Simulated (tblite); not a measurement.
# C3H6ClSi+ (SMILES C[SiH+]/C=C/Cl) at GFN2-xTB

What is the energy change on altering one bond length of C3H6ClSi+ at GFN2-xTB? 

The calculation is run with tblite 0.8.0.

7 further runs of the same task are left out: 7 set aside as unsound or not needed.

## 1. The structure to begin with

C3H6ClSi+: 11 atoms, total charge +1, spin state singlet. As SMILES, `C[SiH+]/C=C/Cl`. Geometry: optimised at GFN2-xTB. This is one conformer, not always the lowest.

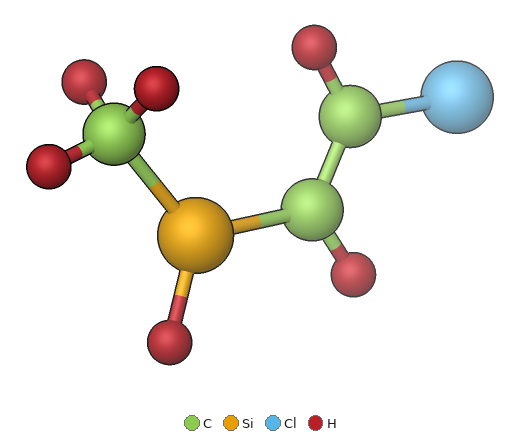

The structure, seen from a chosen angle (carbon green, silicon amber, chlorine blue, hydrogen red).

## 2. Vibrational wavenumbers at GFN2-xTB

molecule.xyz reads:

```xyz
11
start geometry
C     -1.660283    -0.390882     0.846092
Si     0.104257     0.200341     1.073307
C      1.324991     0.371018    -0.300331
C      1.076399     0.090002    -1.596378
Cl     2.228371     0.262235    -2.813971
H     -2.218141     0.260932     0.171524
H     -1.695324    -1.397466     0.425760
H     -2.202481    -0.416398     1.794540
H      0.606702     0.563033     2.388621
H      2.322022     0.724333    -0.049557
H      0.113496    -0.267149    -1.939617
```

run.py reads:

```python
# GFN2-xTB harmonic vibrations
import json
import numpy as np
from tblite.interface import Calculator
from tblite.interface import symbols_to_numbers
from ase.data import atomic_masses

symbols = list(map(str, np.loadtxt("molecule.xyz", skiprows=2, usecols=0, dtype=str, ndmin=1)))
numbers = np.array(symbols_to_numbers(symbols))
positions = np.loadtxt("molecule.xyz", skiprows=2, usecols=(1, 2, 3), ndmin=2) / 0.529177210903

xtb = Calculator("GFN2-xTB", numbers, positions, charge=1, uhf=0)
xtb.set("verbosity", 0)
xtb.set("accuracy", 0.01)
sp = xtb.singlepoint()
h = 0.005  # bohr
n = positions.size
H, D = np.zeros((n, n)), np.zeros((n, 3))
for a in range(n):
    g, d = [], []
    for sign in (1, -1):
        x = positions.ravel().copy()
        x[a] += sign * h
        xtb.update(x.reshape(-1, 3))
        y = xtb.singlepoint()
        g.append(y.get('gradient').ravel())
        d.append(y.get('dipole'))
    H[a], D[a] = (g[0] - g[1]) / (2 * h), (d[0] - d[1]) / (2 * h)
mass = np.repeat(atomic_masses[numbers], 3)
H = (H + H.T) / 2 / np.sqrt(np.outer(mass, mass))
# project out translations and rotations
com = positions - atomic_masses[numbers] @ positions / atomic_masses[numbers].sum()
T = [np.tile(v, len(numbers)) for v in np.eye(3)] + [np.cross(com, v).ravel() for v in np.eye(3)]
U, sv, _ = np.linalg.svd((np.array(T) * np.sqrt(mass)).T)
Q = U[:, (sv > 1e-3 * sv.max()).sum():]
w, V = np.linalg.eigh(Q.T @ H @ Q)
freq = np.sign(w) * np.sqrt(np.abs(w)) * 5140.487
inten = (((Q @ V).T / np.sqrt(mass)) @ D) ** 2
inten = inten.sum(axis=1) * 974.88
print(f"E = {sp.get('energy'):.8f} Eh, max gradient {np.abs(sp.get('gradient')).max():.2e} Eh/bohr")
print("mode   frequency/cm^-1   IR/(km/mol)")
for i, (v, s) in enumerate(zip(freq, inten), 1):
    print(f"{i:4d} {v:14.2f} {s:14.3f}")
zpe = freq[freq > 0].sum() / 2 / 219474.63
print(f"imaginary modes: {(freq < -10).sum()}, zero-point energy {zpe:.6f} Eh = {zpe * 2625.4996:.4f} kJ/mol")
out = {k: np.asarray(sp.get(k)).tolist() for k in ("energy", "gradient", "charges", "dipole", "orbital-energies", "orbital-occupations")}
out.update(symbols=symbols, positions=(positions * 0.529177210903).tolist(), frequencies=freq.tolist(), intensities=inten.tolist(), zpe=zpe)
json.dump(out, open("results.json", "w"))
```

Command:

```
$ python run.py
```

What it wrote:

```text
E = -15.28882798 Eh, max gradient 1.68e-05 Eh/bohr
mode   frequency/cm^-1   IR/(km/mol)
   1         -15.33          0.122
   2          88.02          1.422
   3          91.80          0.888
   4         152.41          3.000
   5         243.01          7.897
   6         340.25         27.083
   7         453.74         13.027
   8         583.00        103.820
   9         724.90          1.793
  10         741.37         18.513
  11         796.45         66.785
  12         808.21        127.107
  13         821.72         30.190
  14         908.04        220.975
  15         950.87         38.969
  16        1168.39         18.433
  17        1246.47         11.174
  18        1340.49         77.307
  19        1388.45         18.932
  20        1388.69          6.425
  21        1522.82        493.871
  22        2368.49         89.741
  23        2981.94         16.078
  24        2995.24          5.976
  25        2997.37         32.228
  26        3000.76         15.183
  27        3033.97          1.812
imaginary modes: 1, zero-point energy 0.075491 Eh = 198.2024 kJ/mol
```

It took 0.64 s on 1 thread of Arm Neoverse V1, shared host.

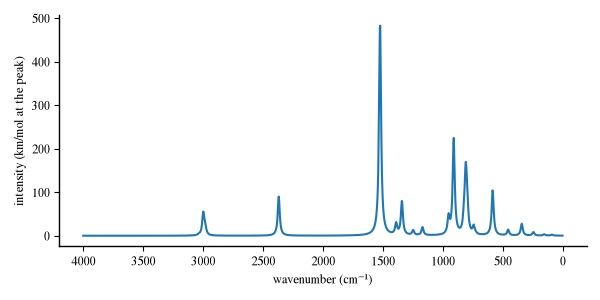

Harmonic infrared spectrum, unscaled, lines broadened by 10 cm⁻¹.

## 3. The distorted shape: energy and gradient at GFN2-xTB

run.py reads:

```python
"""GFN2-xTB energy and gradient"""
import json
import numpy as np
from tblite.interface import Calculator

symbols = ["C", "Si", "C", "C", "Cl", "H", "H", "H", "H", "H", "H"]
numbers = np.array([6, 14, 6, 6, 17, 1, 1, 1, 1, 1, 1])
positions = np.array([
    [-1.629955, 0.414403, 1.178281],
    [0.132725, 1.006183, 1.418481],
    [1.351265, 1.176003, 0.042631],
    [1.093995, 0.892693, -1.251159],
    [2.236645, 1.062413, -2.478139],
    [-2.182985, 1.067503, 0.500961],
    [-1.685070, -1.395440, 0.416250],
    [-2.179845, 0.386003, 2.122171],
    [0.630395, 1.368753, 2.735681],
    [2.349185, 1.529813, 0.288631],
    [0.128605, 0.535203, -1.587089],
]) / 0.529177210903  # angstrom to bohr

calculator = Calculator("GFN2-xTB", numbers, positions, charge=1, uhf=0)
calculator.set("verbosity", 0)
calculator.set("accuracy", 0.1)
calculator.add("spin-polarization", 1.0)
wfn = calculator.singlepoint()

print(f"total energy: {wfn.get('energy'):.8f} Eh")
eps = np.atleast_2d(wfn.get("orbital-energies")) * 27.211386
occ = np.atleast_2d(wfn.get("orbital-occupations"))
filled = occ.sum(axis=0) if eps.shape[0] == 1 else occ[0]
homo = np.nonzero(filled > 0.5)[0].max()
print("  MO   occupation   energy/eV")
for i in range(max(0, homo - 4), min(eps.shape[1], homo + 5)):
    print(f"{i + 1:4d} {filled[i]:10.4f} {eps[0, i]:12.4f}")
mu = wfn.get("dipole") * 2.541746
print(f"dipole: {np.linalg.norm(mu):.4f} D, components " + " ".join(f"{c:.4f}" for c in mu))
q = wfn.get("charges")
g = wfn.get("gradient")
print("atom     charge      dE/dx        dE/dy        dE/dz   (Eh/bohr)")
for i, s in enumerate(symbols):
    print(f"{s:<2}{i + 1:<3} {q[i]:9.4f} {g[i, 0]:12.7f} {g[i, 1]:12.7f} {g[i, 2]:12.7f}")
print(f"gradient norm {np.linalg.norm(g):.6f} Eh/bohr")
out = {k: np.asarray(wfn.get(k)).tolist() for k in ("energy", "gradient", "charges", "dipole", "orbital-energies", "orbital-occupations")}
out.update(symbols=symbols, positions=(positions * 0.529177210903).tolist())
json.dump(out, open("results.json", "w"))
```

Command:

```
$ python run.py
```

What it wrote:

```text
total energy: -15.17667072 Eh
  MO   occupation   energy/eV
  10     1.0000     -17.0542
  11     1.0000     -16.4284
  12     1.0000     -16.2162
  13     1.0000     -15.4268
  14     1.0000     -15.3462
  15     0.0000     -13.3025
  16     0.0000     -12.4233
  17     0.0000     -10.7187
  18     0.0000      -9.5670
dipole: 5.2383 D, components -0.0747 3.7517 3.6549
atom     charge      dE/dx        dE/dy        dE/dz   (Eh/bohr)
C 1     -0.1518   -0.0072029    0.0290476    0.0122385
Si2      0.5445    0.0090112    0.0123016    0.0041919
C 3     -0.1383    0.0003578   -0.0000576    0.0015991
C 4      0.0706    0.0002905   -0.0004573   -0.0028362
Cl5     -0.0032   -0.0007915   -0.0001039    0.0006069
H 6      0.1284    0.0002989    0.0105035    0.0053009
H 7      0.1280   -0.0017308   -0.0610499   -0.0254046
H 8      0.1346    0.0002956    0.0112341    0.0039421
H 9      0.0528   -0.0006226   -0.0013023    0.0006907
H 10     0.1276    0.0001950    0.0000296    0.0001883
H 11     0.1069   -0.0001012   -0.0001455   -0.0005178
gradient norm 0.077242 Eh/bohr
```

It took 0.16 s on 1 thread of Arm Neoverse V1, shared host.

## 4. Outcome

Level: GFN2-xTB.

```
                                                         quantity                 value
                                        first shape: total energy          -15.28883 Eh
                                         first shape: HOMO energy             -15.50 eV
                                         first shape: LUMO energy             -12.96 eV
                                       first shape: HOMO–LUMO gap               2.53 eV
                            first shape: largest force on an atom            0.001 eV/Å
                          first shape: lowest harmonic wavenumber  15i cm⁻¹ (imaginary)
                         first shape: highest harmonic wavenumber             3034 cm⁻¹
                                    distorted shape: total energy          -15.17667 Eh
                                     distorted shape: HOMO energy             -15.35 eV
                                     distorted shape: LUMO energy             -13.30 eV
                                   distorted shape: HOMO–LUMO gap               2.04 eV
                        distorted shape: largest force on an atom            3.401 eV/Å
energy change with the C1–H7 bond stretched from 1.091 to 1.965 Å              3.052 eV
```

**Reading.** With the C1–H7 bond stretched from 1.091 to 1.965 Å the energy rises by 3.05 eV (294 kJ/mol). 1 mode is imaginary (lowest 15i cm⁻¹); so small a value may be numerical noise or a very soft motion. Mulliken charges (first shape) run from -0.21 on C1 to +0.57 on Si2. Mulliken charges (distorted shape) run from -0.15 on C1 to +0.54 on Si2.
